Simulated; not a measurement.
## Electronic structure of CH₃Al₂F in real space

Input

```
crystal:
  periodic: [false, false, false]
  atoms:
    - {symbol: C, position_ang: [1.723933, -0.092256, -0.508562]}
    - {symbol: Al, position_ang: [0.429775, -0.455681, 0.973587]}
    - {symbol: Al, position_ang: [-2.069024, 0.992286, 0.651941]}
    - {symbol: F, position_ang: [-3.305246, 0.847341, 1.767127]}
    - {symbol: H, position_ang: [1.324538, -0.386614, -1.490472]}
    - {symbol: H, position_ang: [1.987323, 0.973485, -0.579777]}
    - {symbol: H, position_ang: [2.661741, -0.647143, -0.362615]}
basis:
  gaussian:
    orbitals: def2-TZVPD
hamiltonian:
  xc: {name: PBE0}
output:
  forces: true
  orbitals: {seedname: orbitals}
```

Run with:

```sh
dft run input.yaml --threads 1 --pin off --max-ram 2610MiB --events-out events.jsonl --progress --plain --runs-dir runs
```

Geometry: B3LYP/6-31G*.

These are results of an electronic-structure code, isolated molecule in a Gaussian basis; Kohn-Sham density functional theory, functional PBE0, not measurements.

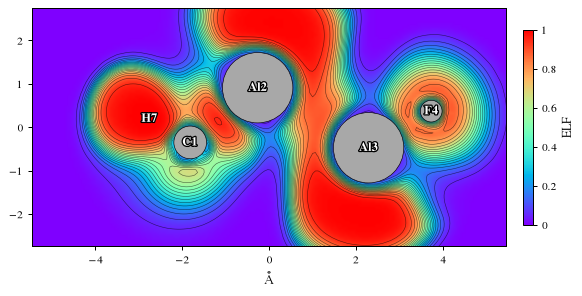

Figure 1. Electron localisation function on the plane of atoms Al2, C1 and H7. Grey discs cover the atomic cores.

> Interpret the plot.

- Atoms in the plane: C, Al, F and H.
- Al–F (1.67 Å): the ELF peaks at about 0.85 in the valence shell of F, 0.5 Å from its nucleus, and is about 0.35 at the midpoint.
- C–Al (2.00 Å): the ELF peaks at about 0.95 between the atoms: a shared but strongly polarised pair.
- C–H (1.10 Å): the ELF climbs to about 1 towards the hydrogen, as it does in any bond to H; an ordinary covalent bond to hydrogen.
- The ELF also peaks beside F4, away from the bonds: lone-pair regions.

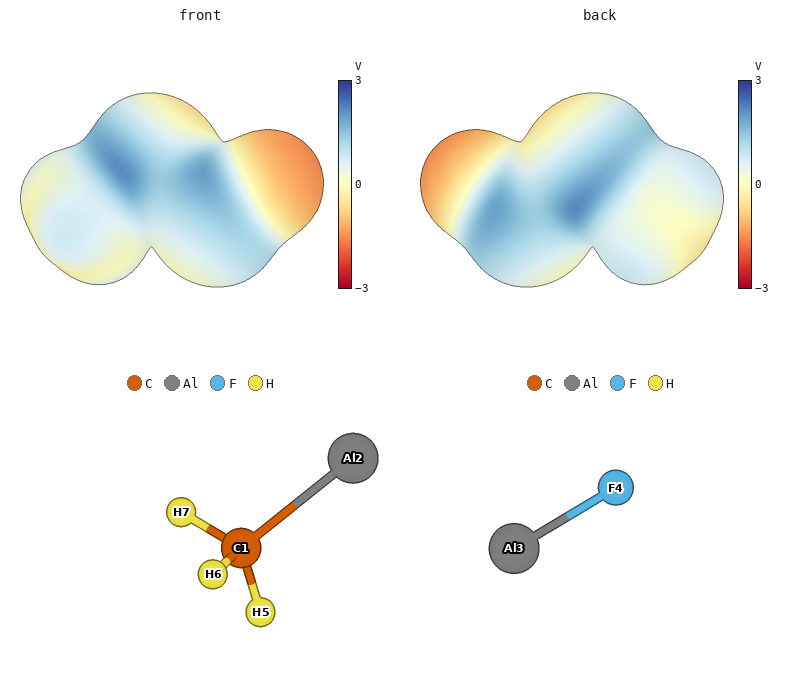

Figure 2. The electrostatic potential painted on the density surface at 0.002 e/bohr³, seen from the front and from behind; the colour scale runs from red (negative) to blue (positive). The bare structure is drawn below in the same view.

> Describe the electrostatic potential map.

The most negative region (about −1.5 V, or −35 kcal/mol for a unit charge) lies over F4, the most positive (about +2.1 V, or +48 kcal/mol for a unit charge) over Al2.

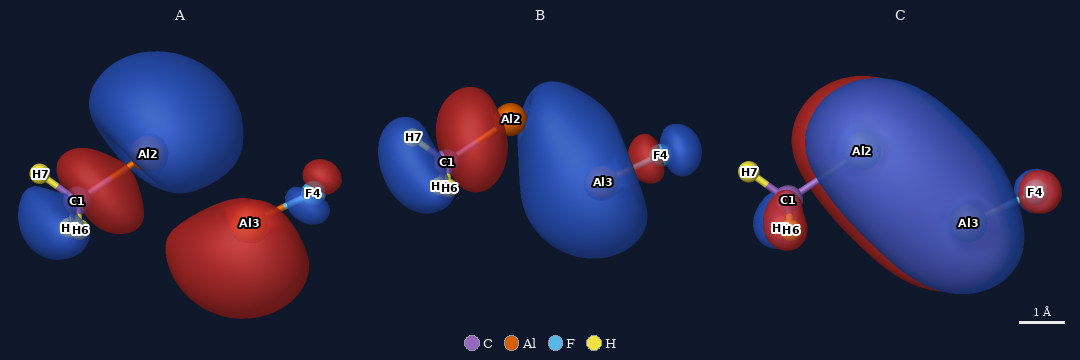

Figure 3. Three frontier orbitals at ±0.06 Å⁻³ᐟ² (blue and red are the two phases), in no order.

> Which picture is the HOMO−1, the HOMO and the LUMO?

B is the HOMO−1 (−7.80 eV). Its weight (Hirshfeld) is mainly on Al3 (about 50 %), Al2 (about 20 %) and C1 (about 20 %). A is the HOMO (−5.47 eV). By Hirshfeld shares it lies mainly on Al2 (about 50 %), Al3 (about 30 %) and C1 (about 10 %). C is the LUMO (−2.35 eV). It lies mainly on Al2 (about 50 %) and Al3 (about 40 %).

> What is the HOMO–LUMO gap?

3.12 eV between the orbital energies.

Timing: the run behind this (7 atoms in its input) needed 9.3 s of wall time on one thread of Arm Neoverse V1. The host was shared with other jobs. The program was a development build.
